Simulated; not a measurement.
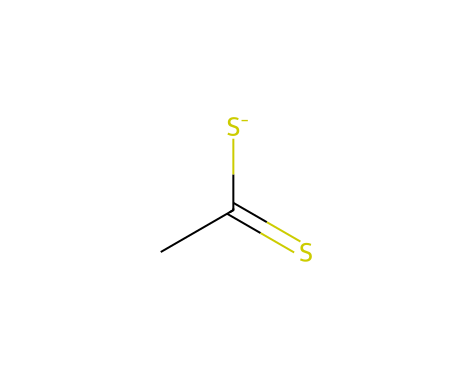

Structural formula above. State: charge −1, singlet. The geometry was computed by an optimisation with PBE0-D4/def2-TZVPD. No frequency run is at hand to confirm it as a minimum.

Describe the 3D structure.

It has 7 atoms: 2 carbon, 3 hydrogen and 2 sulfur (C₂H₃S₂⁻). Its SMILES string is `CC(=S)[S-]`. It has no ring. This geometry has Cs symmetry. Coordination: 1 C tetrahedral; 1 C trigonal planar.

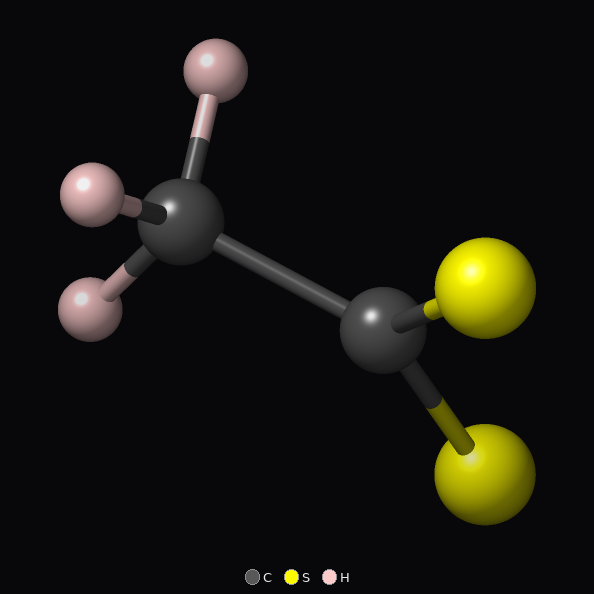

The PBE0-D4/def2-TZVPD relaxation behind this (7 atoms in its input) took 33 s on 2 threads of Arm Neoverse V1. The host was shared, so the time is rough. The program was a development build.
